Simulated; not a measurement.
**Simulated STM of Ir(100)-(2x1) missing row**

What would an STM show on Ir(100)-(2x1) missing row at several biases?

Main program and level: unnamed code; plane-wave DFT, LDA, built-in PAW, in the first sound run; inputs show where later runs differ.

### Step 1. The structure

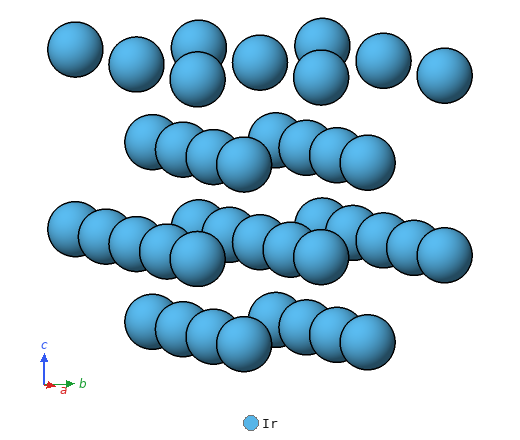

The starting structure, seen from the side, with the c axis up (iridium blue). 2×2×1 cells are drawn. Some periodic images of atoms are drawn too.

The cell holds 7 atoms: 7 Ir. Its edges and angles: a = 5.431 Å, b = 2.715 Å, c = 22.760 Å, α = 90.0°, β = 90.0°, γ = 90.0°. Vacuum lies along c.

### Step 2. Relaxation

The structure is relaxed first, because levels and dipoles at a surface follow the positions of the outer atoms.

File input.yaml:

```yaml
crystal:
  lattice:
    - [5.4305800795, 0.0, 0.0]
    - [0.0, 2.7152900398, 0.0]
    - [0.0, 0.0, 22.76]
  atoms:
    - { symbol: Ir, position: [0.25, 0.5, 0.3734622144] }
    - { symbol: Ir, position: [0.75, 0.5, 0.3734622144] }
    - { symbol: Ir, position: [0.0, 0.0, 0.4578207381] }
    - { symbol: Ir, position: [0.5, 0.0, 0.4578207381] }
    - { symbol: Ir, position: [0.25, 0.5, 0.5421792619] }
    - { symbol: Ir, position: [0.75, 0.5, 0.5421792619] }
    - { symbol: Ir, position: [0.0, 0.0, 0.6265377856] }
kpoints:
  mp_grid: { grid: [5, 10, 1] }
hamiltonian:
  xc: lda
scf:
  occupations: { method: fermi_dirac, width: 0.1 }
  convergence: { dr2_threshold: 1.0e-08 }
efield:
  axis: 3
  dipole_correction: true
  ramp_position: 0.97
  ramp_width: 0.06
relax:
  f_tol: 0.015
  max_steps: 90
  constraints: [{ sites: [0, 1, 2, 3] }]
output:
  write_potential: true
  write_density: true
  volumetric_format: npy
```

Command:

```console
$ dft run input.yaml --threads 2 --pin off --max-ram 3072MiB --backend cpu --events-out ev --progress --plain --runs-dir out
```

Numbers of over 12 decimals in the logs are rounded to 6 here.

Output:

```text
Engine: dft, aarch64-unknown-linux-gnu
Pseudopotentials: kind: paw
Pseudopotential: Ir, paw, valence charge 17, recommended cutoff 420 eV (normal), Ir.paw
Functional definition: SPW92
  exchange = slater_x
  correlation = pw_c
Crystal: 7 atoms, lattice volume = 335.610 Å³
Basis set: ecut = 420 eV, 6587 PW (Γ)
Bands: 72, of which v1, the nominal top of the filled ones, is band 60 counted from 1 (59 counted from 0)
Symmetry: 4 space group operations
Space group: Pmm2 (ITA 25), of the structure as read, at distance tolerance 6.9e-5 Å
k-points: 18 of 50
Non-local potential: Ir, projectors of the file, l = 0: 3, l = 1: 2, l = 2: 2, l = 3: 1
PAW form: soft (Blöchl's): semilocal exchange-correlation on the pseudo side does not see the compensation charge
PAW frozen core: Ir, regenerated for the run's functional, and the local potential with it (the file was generated under x = pbe(κ = 0.804, μ = 0.219515), c = pbe(β = 0.066725))
PAW one-centre angular grid: Ir, 590 points (default); XC on 64 Gauss nodes
Initial density: superposition of atomic densities (neutral atoms: chi_scale 0, normalization atom), corrected by the library's trained network
Initial wavefunctions: pseudopotential atomic-orbital guess
Functional: x = slater, c = lda
SCF iter   1: F=—  HF=-81636.462082 eV  |F-HF|=—  |Δ(HF+E_count)|=         —  Δρ=8.25e-3  dr2=1.54e0  ethr=1.77e-3  p=0.055 e·Å  D=2.96e-2 V/Å  ΔV_dip=-0.67 eV  dr2_dipole=4.14e-1  V_vac-E_F(+/−)=4.94/5.62 eV  ⟨swp⟩=9.0  Hψ=5947  notcnv=0  defer=4
efield: sawtooth ramp at fractional position 0.9700 (set: `efield.ramp_position`, or a place that a band, a saddle search or an elastic batch's reference lends), width 0.0600; the density the first Hamiltonian is built on has a dipole p = 0.055 e·Å; the dipole correction subtracts the counter field D = 2.96e-2 V/Å, which shifts the + side's vacuum level by -0.67 eV against the − side's; the planar-averaged density in the ramp window peaks in size at 4.0e-6 e/Å³
preconditioner: auto → LDOS  [metal: Δε(μ)=0.035 eV  Ē_g=5.726 eV  σ=0.100 eV  W_gap=0.09  n_scr=46 (ndim 8)  ℏωp=16.1 eV  f_vac=0.615  D(μ)=10.17/eV (n_scr^D=58)  β→1.0]
SCF iter   2: F=—  HF=-81636.425622 eV  |F-HF|=—  |Δ(HF+E_count)|=   3.65e-2  Δρ=3.45e-3  dr2=5.88e-2  ethr=1.29e-3  p=0.039 e·Å  D=2.13e-2 V/Å  ΔV_dip=-0.48 eV  dr2_dipole=1.91e-4  V_vac-E_F(+/−)=5.28/5.76 eV  ⟨swp⟩=1.9  Hψ=1544  notcnv=0  defer=12
SCF iter   3: F=—  HF=-81636.423975 eV  |F-HF|=—  |Δ(HF+E_count)|=   1.65e-3  Δρ=2.20e-3  dr2=3.66e-2  ethr=4.94e-5  p=0.043 e·Å  D=2.32e-2 V/Å  ΔV_dip=-0.53 eV  dr2_dipole=1.95e-3  V_vac-E_F(+/−)=5.25/5.78 eV  ⟨swp⟩=3.4  Hψ=2756  notcnv=0  defer=14
SCF iter   4: F=—  HF=-81636.417199 eV  |F-HF|=—  |Δ(HF+E_count)|=   6.78e-3  Δρ=4.99e-4  dr2=2.09e-3  ethr=3.07e-5  p=0.041 e·Å  D=2.21e-2 V/Å  ΔV_dip=-0.50 eV  dr2_dipole=5.77e-5  V_vac-E_F(+/−)=5.31/5.81 eV  ⟨swp⟩=2.1  Hψ=1903  notcnv=0  defer=14
SCF iter   5: F=—  HF=-81636.416972 eV  |F-HF|=—  |Δ(HF+E_count)|=   2.27e-4  Δρ=1.74e-4  dr2=2.53e-4  ethr=1.76e-6  p=0.041 e·Å  D=2.22e-2 V/Å  ΔV_dip=-0.51 eV  dr2_dipole=9.21e-8  V_vac-E_F(+/−)=5.32/5.83 eV  ⟨swp⟩=2.7  Hψ=2193  notcnv=0  defer=14
SCF iter   6: F=—  HF=-81636.416954 eV  |F-HF|=—  |Δ(HF+E_count)|=   1.75e-5  Δρ=6.25e-5  dr2=3.14e-5  ethr=2.12e-7  p=0.041 e·Å  D=2.22e-2 V/Å  ΔV_dip=-0.51 eV  dr2_dipole=1.22e-6  V_vac-E_F(+/−)=5.33/5.84 eV  ⟨swp⟩=2.6  Hψ=1959  notcnv=0  defer=14
SCF iter   7: F=—  HF=-81636.416974 eV  |F-HF|=—  |Δ(HF+E_count)|=   1.99e-5  Δρ=2.28e-5  dr2=3.06e-6  ethr=2.64e-8  p=0.041 e·Å  D=2.22e-2 V/Å  ΔV_dip=-0.51 eV  dr2_dipole=1.67e-7  V_vac-E_F(+/−)=5.34/5.84 eV  ⟨swp⟩=2.1  Hψ=1585  notcnv=0  defer=14
SCF iter   8: F=—  HF=-81636.416648 eV  |F-HF|=—  |Δ(HF+E_count)|=   3.27e-4  Δρ=7.13e-6  dr2=2.51e-7  ethr=2.57e-9  p=0.041 e·Å  D=2.22e-2 V/Å  ΔV_dip=-0.51 eV  dr2_dipole=1.79e-9  V_vac-E_F(+/−)=5.34/5.84 eV  ⟨swp⟩=2.2  Hψ=1917  notcnv=0  defer=12
SCF iter   9: F=—  HF=-81636.416648 eV  |F-HF|=—  |Δ(HF+E_count)|=   3.25e-7  Δρ=2.20e-6  dr2=2.97e-8  ethr=2.11e-10  p=0.041 e·Å  D=2.22e-2 V/Å  ΔV_dip=-0.51 eV  dr2_dipole=2.98e-10  V_vac-E_F(+/−)=5.34/5.84 eV  ⟨swp⟩=2.6  Hψ=2148  notcnv=0  defer=12
SCF iter  10: F=-81636.416648 eV  HF=-81636.416648 eV  |F-HF|=3.10e-9  |Δ(HF+E_count)|=   4.49e-8  Δρ=8.05e-7  dr2=3.30e-9  ethr=8.40e-12  p=0.041 e·Å  D=2.22e-2 V/Å  ΔV_dip=-0.51 eV  dr2_dipole=9.60e-12  V_vac-E_F(+/−)=5.34/5.84 eV  ⟨swp⟩=10.7  Hψ=9367  notcnv=0
SCF 1 converged in 10 iterations: F = -81636.416648 eV  dr2 = 3.30e-9
  greatest PAW one-centre occupation: 1.000 electrons in one spin orbital (limit 2), on the Ir atom at site 3 (counted from 0), in its partial waves of l = 0
relax step   1: F+E_penalty+E_count = -81636.41664798 eV  Δ(F+E_penalty+E_count) = +0.000e0 eV  max|allowed force component| = 2.799e0 eV/Å  Δτ_max = 0.0000 Å  (10 SCF iters, accepted)
Initial density: handed on by an earlier stage of this run
Initial wavefunctions: those handed on with the density
SCF iter   1: F=—  HF=-81636.890642 eV  |F-HF|=—  |Δ(HF+E_count)|=         —  Δρ=1.30e-2  dr2=3.72e0  ethr=3.10e-3  p=0.041 e·Å  D=2.22e-2 V/Å  ΔV_dip=-0.51 eV  dr2_dipole=1.19e0  V_vac-E_F(+/−)=5.28/5.79 eV  ⟨swp⟩=4.6  Hψ=3033  notcnv=0  defer=8
efield: sawtooth ramp at fractional position 0.9700 (set: `efield.ramp_position`, or a place that a band, a saddle search or an elastic batch's reference lends), width 0.0600; the density the first Hamiltonian is built on has a dipole p = 0.041 e·Å; the dipole correction subtracts the counter field D = 2.22e-2 V/Å, which shifts the + side's vacuum level by -0.51 eV against the − side's; the planar-averaged density in the ramp window peaks in size at 2.0e-6 e/Å³
preconditioner: auto → LDOS  [metal: Δε(μ)=0.033 eV  Ē_g=5.932 eV  σ=0.100 eV  W_gap=0.08  n_scr=46 (ndim 8)  ℏωp=16.1 eV  f_vac=0.621  D(μ)=10.70/eV (n_scr^D=66)  β→1.0]
SCF iter   2: F=—  HF=-81636.845207 eV  |F-HF|=—  |Δ(HF+E_count)|=   4.54e-2  Δρ=5.70e-3  dr2=1.75e-1  ethr=3.10e-3  p=0.062 e·Å  D=3.37e-2 V/Å  ΔV_dip=-0.77 eV  dr2_dipole=6.28e-3  V_vac-E_F(+/−)=5.14/5.90 eV  ⟨swp⟩=2.0  Hψ=1693  notcnv=0  defer=14
SCF iter   3: F=—  HF=-81636.801158 eV  |F-HF|=—  |Δ(HF+E_count)|=   4.40e-2  Δρ=2.43e-3  dr2=5.02e-2  ethr=1.47e-4  p=0.049 e·Å  D=2.64e-2 V/Å  ΔV_dip=-0.60 eV  dr2_dipole=2.05e-3  V_vac-E_F(+/−)=5.27/5.87 eV  ⟨swp⟩=3.0  Hψ=2699  notcnv=0  defer=17
[...]
SCF iter   8: F=—  HF=-81636.870862 eV  |F-HF|=—  |Δ(HF+E_count)|=   3.11e-4  Δρ=8.08e-6  dr2=3.91e-7  ethr=3.26e-9  p=0.035 e·Å  D=1.87e-2 V/Å  ΔV_dip=-0.43 eV  dr2_dipole=1.32e-8  V_vac-E_F(+/−)=5.41/5.84 eV  ⟨swp⟩=2.4  Hψ=2102  notcnv=0  defer=17
SCF iter   9: F=—  HF=-81636.870863 eV  |F-HF|=—  |Δ(HF+E_count)|=   5.73e-7  Δρ=2.99e-6  dr2=1.01e-7  ethr=3.29e-10  p=0.035 e·Å  D=1.87e-2 V/Å  ΔV_dip=-0.43 eV  dr2_dipole=3.18e-9  V_vac-E_F(+/−)=5.41/5.84 eV  ⟨swp⟩=2.6  Hψ=2104  notcnv=0  defer=17
SCF iter  10: F=-81636.870863 eV  HF=-81636.870863 eV  |F-HF|=3.81e-9  |Δ(HF+E_count)|=   1.10e-7  Δρ=1.15e-6  dr2=9.30e-9  ethr=8.40e-12  p=0.035 e·Å  D=1.87e-2 V/Å  ΔV_dip=-0.42 eV  dr2_dipole=3.39e-13  V_vac-E_F(+/−)=5.41/5.84 eV  ⟨swp⟩=9.1  Hψ=10151  notcnv=0
SCF 3 converged in 10 iterations: F = -81636.870863 eV  dr2 = 9.30e-9
relax step   3: F+E_penalty+E_count = -81636.87086302 eV  Δ(F+E_penalty+E_count) = -7.956e-2 eV  max|allowed force component| = 3.249e-1 eV/Å  Δτ_max = 0.1449 Å  (10 SCF iters, accepted)
[...]
relax step   4: F+E_penalty+E_count = -81636.88573736 eV  Δ(F+E_penalty+E_count) = -1.487e-2 eV  max|allowed force component| = 2.031e-1 eV/Å  Δτ_max = 0.0268 Å  (9 SCF iters, accepted)
[...]
relax step   5: F+E_penalty+E_count = -81636.89139637 eV  Δ(F+E_penalty+E_count) = -5.659e-3 eV  max|allowed force component| = 3.452e-2 eV/Å  Δτ_max = 0.0250 Å  (9 SCF iters, accepted)
SCF iter   1: F=—  HF=-81636.891769 eV  |F-HF|=—  |Δ(HF+E_count)|=         —  Δρ=1.23e-4  dr2=2.03e-4  ethr=6.76e-7  p=0.034 e·Å  D=1.83e-2 V/Å  ΔV_dip=-0.42 eV  dr2_dipole=5.56e-5  V_vac-E_F(+/−)=5.44/5.85 eV  ⟨swp⟩=2.3  Hψ=2237  notcnv=0  defer=18
efield: sawtooth ramp at fractional position 0.9700 (set: `efield.ramp_position`, or a place that a band, a saddle search or an elastic batch's reference lends), width 0.0600; the density the first Hamiltonian is built on has a dipole p = 0.034 e·Å; the dipole correction subtracts the counter field D = 1.83e-2 V/Å, which shifts the + side's vacuum level by -0.42 eV against the − side's; the planar-averaged density in the ramp window peaks in size at 1.3e-6 e/Å³
preconditioner: auto → LDOS  [metal: Δε(μ)=0.033 eV  Ē_g=6.017 eV  σ=0.100 eV  W_gap=0.08  n_scr=46 (ndim 8)  ℏωp=16.1 eV  f_vac=0.624  D(μ)=10.47/eV (n_scr^D=58)  β→1.0]
SCF iter   2: F=—  HF=-81636.891753 eV  |F-HF|=—  |Δ(HF+E_count)|=   1.65e-5  Δρ=7.40e-5  dr2=4.40e-5  ethr=1.71e-7  p=0.034 e·Å  D=1.83e-2 V/Å  ΔV_dip=-0.42 eV  dr2_dipole=3.76e-7  V_vac-E_F(+/−)=5.44/5.85 eV  ⟨swp⟩=2.0  Hψ=2059  notcnv=0  defer=18
SCF iter   3: F=—  HF=-81636.891762 eV  |F-HF|=—  |Δ(HF+E_count)|=   9.08e-6  Δρ=4.23e-5  dr2=1.76e-5  ethr=3.69e-8  p=0.034 e·Å  D=1.83e-2 V/Å  ΔV_dip=-0.42 eV  dr2_dipole=8.22e-7  V_vac-E_F(+/−)=5.44/5.85 eV  ⟨swp⟩=3.3  Hψ=2725  notcnv=0  defer=18
SCF iter   4: F=—  HF=-81636.891753 eV  |F-HF|=—  |Δ(HF+E_count)|=   8.92e-6  Δρ=1.93e-5  dr2=3.20e-6  ethr=1.48e-8  p=0.034 e·Å  D=1.83e-2 V/Å  ΔV_dip=-0.42 eV  dr2_dipole=1.81e-7  V_vac-E_F(+/−)=5.44/5.85 eV  ⟨swp⟩=2.0  Hψ=1750  notcnv=0  defer=18
SCF iter   5: F=—  HF=-81636.891449 eV  |F-HF|=—  |Δ(HF+E_count)|=   3.04e-4  Δρ=3.99e-6  dr2=1.51e-7  ethr=2.69e-9  p=0.034 e·Å  D=1.83e-2 V/Å  ΔV_dip=-0.42 eV  dr2_dipole=7.92e-9  V_vac-E_F(+/−)=5.44/5.85 eV  ⟨swp⟩=2.1  Hψ=1904  notcnv=0  defer=18
SCF iter   6: F=—  HF=-81636.891449 eV  |F-HF|=—  |Δ(HF+E_count)|=   8.00e-8  Δρ=1.45e-6  dr2=1.80e-8  ethr=1.27e-10  p=0.034 e·Å  D=1.83e-2 V/Å  ΔV_dip=-0.42 eV  dr2_dipole=5.70e-10  V_vac-E_F(+/−)=5.44/5.85 eV  ⟨swp⟩=2.1  Hψ=1907  notcnv=0  defer=18
SCF iter   7: F=-81636.891449 eV  HF=-81636.891449 eV  |F-HF|=3.20e-10  |Δ(HF+E_count)|=   1.56e-8  Δρ=2.91e-7  dr2=6.64e-10  ethr=8.40e-12  p=0.034 e·Å  D=1.83e-2 V/Å  ΔV_dip=-0.42 eV  dr2_dipole=2.66e-12  V_vac-E_F(+/−)=5.44/5.85 eV  ⟨swp⟩=10.0  Hψ=9183  notcnv=0
SCF 6 converged in 7 iterations: F = -81636.891449 eV  dr2 = 6.64e-10
relax step   6: F+E_penalty+E_count = -81636.89144914 eV  Δ(F+E_penalty+E_count) = -5.278e-5 eV  max|allowed force component| = 1.193e-3 eV/Å  Δτ_max = 0.0019 Å  (7 SCF iters, accepted)
NSCF: frozen V_eff on 18 k-points
the band table was solved once a step of the walk had ended and its energy, with any forces and stress, was formed, with the checks that follow a solve (6361 applications of the Hamiltonian). They found nothing against the state; the energy, forces and stress were not computed again (output.eigenvalues in the input reference)
WARN: The output density's exchange-correlation potential varies sharply where the density is thin. Do not read a vacuum level from v_tot or v_xc, or from such a field of the output density. On a cell that repeats whose density bears no net charge and no dipole along the vacuum's axis use v_es (v_loc + v_h of the components); under efield.dipole_correction with no amplitude use v_es + v_field, which holds any externa [...]
SCF converged after 7 iterations
Free energy (F): -81636.891449 eV
Harris-Foulkes:  -81636.891449 eV  (|F-HF|=3.20e-10)
Internal energy: -81636.550135 eV  (E = F + TS)
E sigma→0 (E₀):  -81636.720792 eV
Entropy (-TS):   -0.341315 eV (-48.759 meV/atom)
Fermi energy:    3.491786 eV
Dipole field:    D = 0.018296 V/Å  (p = 0.033934 e·Å, saw-weighted, corrected)
Work function:   Φ+ = 5.4378 eV   Φ− = 5.8543 eV
Levels:          The Fermi level and band energies are counted from a zero that moves with the ramp; work functions are not
--- Per-component energies (eV) ---
  E_band       = -3172.546354
  E_kinetic    = 4353.163302
  E_local      = -173146.732430  (includes V_loc(G=0)·N_el)
  E_nonlocal   = 563.706331
  E_hartree    = 84405.971529
  E_xc         = -1855.251586
  E_vxc        = -2086.533210  (∫ρ·V_xc dr)
  E_paw        = -62673.768936  (= ΣΔE_a)
  E_vpaw       = -1669.108131  (= ΣTr[D̂ρ^β])
  E_aug_tail   = 0.000323  (compensation charges beyond the density's cutoff)
  E_efield     = 0.000310  (sawtooth field / dipole correction)
  E_vefield    = 1.016661  (∫n·V_field dr)
  E_ewald      = 66713.479806
  E_core_change = 2.881215  (= ΣΔE_core)
  E_smearing   = -0.341315  (= −TS)
  E_closure    = 0.000000  (closes the sum)
  Σ components = -81636.891449   (vs F -81636.891449, Δ=0.00e0)
--- Forces (eV/Å), atoms counted from 1 ---
  atom   1  Ir    -0.04296378     0.00000000     1.32476108
  atom   2  Ir     0.04296378    -0.00000000     1.32476108
  atom   3  Ir    -0.00000000     0.00000000    -1.49523531
  atom   4  Ir    -0.00000000    -0.00000000    -1.15521207
  atom   5  Ir    -0.00054972     0.00000000     0.00098389
  atom   6  Ir     0.00054972    -0.00000000     0.00098389
  atom   7  Ir    -0.00000000     0.00000000    -0.00119297
  max |Σ_I F_I| component: 1.50e-4 eV/Å
--- Band table (eV; the first three rows and the last of 18) ---
  k-point 0: bands = [... 56 lower, 2.8846, 3.2675, 3.2737, 3.4440, 4.0162, 4.0731, 4.1721, 4.3322, ... 8 higher]
  k-point 1: bands = [... 56 lower, 2.7257, 3.0649, 3.2336, 3.3884, 3.6545, 3.7205, 3.9190, 4.1920, ... 8 higher]
  k-point 2: bands = [... 56 lower, 2.5582, 3.0792, 3.1135, 3.3343, 3.5591, 3.9622, 4.0686, 4.2895, ... 8 higher]
  k-point 17: bands = [... 56 lower, 3.2978, 3.6211, 3.7983, 4.3527, 4.4252, 4.5378, 4.7793, 6.7065, ... 8 higher]
--- Relaxed structure (6 steps of the walk, 6 accepted, 0 SCFs on fresh bases) ---
  F+E_penalty+E_count = -81636.89144914 eV   max|allowed force component| = 1.193e-3 eV/Å
  atoms:
    - { symbol: Ir, position: [0.25, 0.500000, 0.373462] }
    - { symbol: Ir, position: [0.75, 0.500000, 0.373462] }
    - { symbol: Ir, position: [0.0, 0.0, 0.457821] }
    - { symbol: Ir, position: [0.5, 0.0, 0.457821] }
    - { symbol: Ir, position: [0.263189, 0.500000, 0.541091] }
    - { symbol: Ir, position: [0.736811, 0.500000, 0.541091] }
    - { symbol: Ir, position: [-1.0337084594747195e-17, 0, 0.611727] }
```

The job ended after 3.5 min (2 threads of Arm Neoverse N1, shared host; peak memory 0.68 GiB).

The steps of the relaxation:

| step | energy less that of the first step (eV) | largest force component (eV/Å) |
| --- | --- | --- |
| 1 | 0.0000 | 2.7987 |
| 2 | -0.3747 | 0.8137 |
| 3 | -0.4542 | 0.3249 |
| 4 | -0.4691 | 0.2031 |
| 5 | -0.4747 | 0.0345 |
| 6 | -0.4748 | 0.0012 |

The run keeps the 4 symmetry operations that it works with, so distortions that break them were not tested.

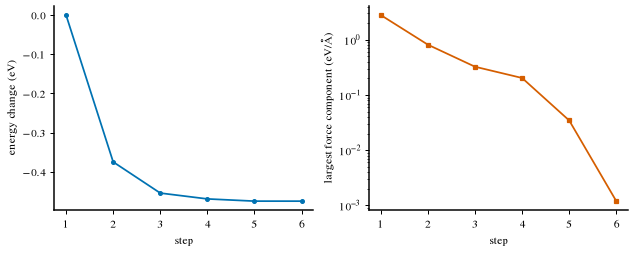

Energy and largest force along the relaxation.

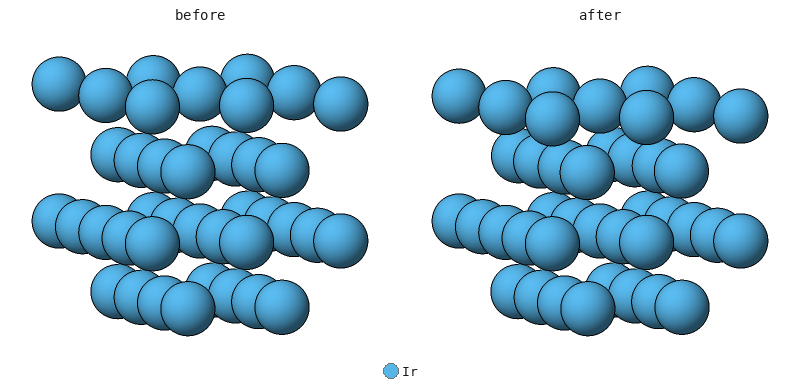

The structure before and after the relaxation, drawn at the same scale.

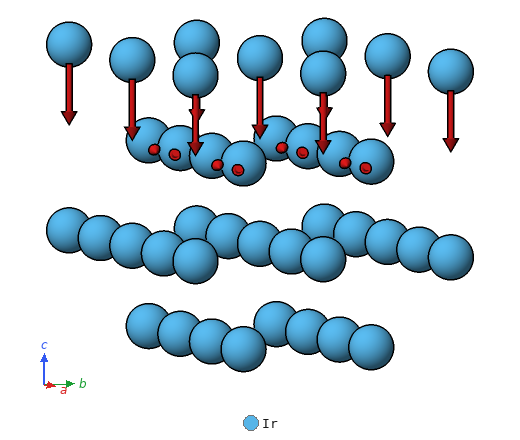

Displacements in the relaxation, exaggerated; the longest in the cell stands for 0.34 Å. 2×2×1 cells are drawn. Some periodic images of atoms are drawn too.

The atoms that moved most (Å):

| atom | dx | dy | dz | length |
| --- | --- | --- | --- | --- |
| Ir7 | 0.000 | 0.000 | -0.337 | 0.337 |
| Ir6 | -0.072 | 0.000 | -0.025 | 0.076 |
| Ir5 | 0.072 | 0.000 | -0.025 | 0.076 |

Numbers from this step:

```yaml
energy_at_zero_smearing: -81636.7208 eV
work_function_upper_face: 5.438 eV
work_function_lower_face: 5.854 eV
dipole_along_the_normal: 0.03393 e·Å
step_between_the_vacuum_levels: -0.4164 eV
```

The relaxation took 6 steps and lowered the energy by 0.47 eV; the largest force on the free atoms ends at 0.0012 eV/Å.

The work function of the upper face is 5.44 eV.

(Part 1 of 3 ends here.)

[Logs are printed without paths, hosts, clocks, repeated set-up lines and the standing remarks that a program may print on its own settings, such as how far it seeks lower states.]

[Hosts, paths, dates, database ids (printed as entryN), source tags and the programs' standing remarks are cut or masked in the printed files.]
